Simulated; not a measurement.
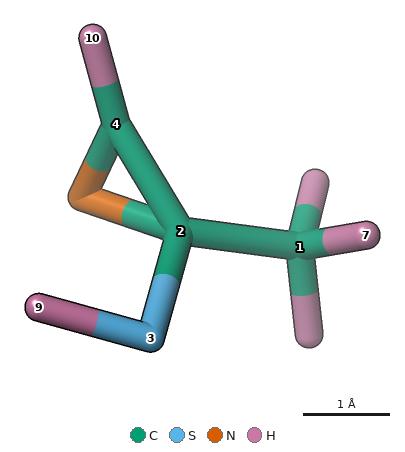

This is the input geometry for a relaxation of C3H5NS. The picture is a stick view, seen at a tilt.

The start comes from PBE-D4/def2-SVP.

Level of theory: RKS PBE0-D4/def2-TZVP.

Input file:
```yaml
crystal:
  periodic: [false, false, false]
  atoms:
    - {symbol: C, position_ang: [-0.789982, -0.961566, -0.505112]}
    - {symbol: C, position_ang: [0.070432, 0.080069, 0.172034]}
    - {symbol: S, position_ang: [0.829496, -0.585372, 1.695328]}
    - {symbol: C, position_ang: [0.628869, 1.233349, -0.499289]}
    - {symbol: N, position_ang: [-0.398921, 1.535605, 0.195655]}
    - {symbol: H, position_ang: [-1.582254, -1.318529, 0.185277]}
    - {symbol: H, position_ang: [-0.183668, -1.837397, -0.815775]}
    - {symbol: H, position_ang: [-1.273401, -0.531999, -1.403348]}
    - {symbol: H, position_ang: [1.391435, 0.590243, 2.090528]}
    - {symbol: H, position_ang: [1.391094, 1.744497, -1.112197]}
basis:
  gaussian: {orbitals: def2-TZVP}
hamiltonian: {xc: pbe0, dispersion: d4}
relax: {f_tol: 0.005, max_steps: 150}
```

Run as
```bash
dft run in.yaml --threads 4 --pin off --events-out ev --progress --plain --max-ram 10444MiB
```

### Predict the outcome.

The energy falls by 1.36 kcal/mol in 6 geometry steps. Largest force component: 1.2 eV/Å at the start, 0.0036 eV/Å at the end. The largest move after the best rigid fit is that of H9, 0.056 Å. By element the largest moves are H 0.056 Å, S 0.041 Å, N 0.022 Å, C 0.020 Å. Among the contacts that change: C2–S3 1.827 → 1.801 Å, C4–N5 1.277 → 1.256 Å, C2–N5 1.530 → 1.509 Å, S3–H9 1.362 → 1.341 Å.

History of the run:

| step | E − E(0), kcal/mol | largest force component, eV/Å |
| --- | --- | --- |
| 0 | 0.00 | 1.2164 |
| 1 | -1.19 | 0.3755 |
| 2 | -1.35 | 0.0704 |
| 3 | -1.35 | 0.0271 |
| 4 | -1.36 | 0.0096 |
| 5 | -1.36 | 0.0090 |
| 6 | -1.36 | 0.0036 |

Final geometry:

```xyz
10

C    -0.7811   -0.9533   -0.5017
C     0.0628    0.0837    0.1790
S     0.7947   -0.5635    1.6920
C     0.6160    1.2247   -0.4862
N    -0.4048    1.5183    0.1833
H    -1.5686   -1.3055    0.1697
H    -0.1770   -1.8140   -0.7995
H    -1.2475   -0.5292   -1.3915
H     1.4202    0.5679    2.0482
H     1.3683    1.7199   -1.0901
```

After the run, drawn alike:

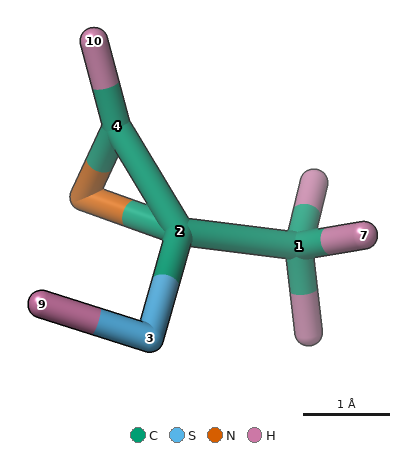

Cost: the PBE0-D4/def2-TZVP relaxation behind this (10 atoms in its input) needed 18 s on 4 threads of Arm Neoverse V2. The host was shared with other jobs. The program was a development build.
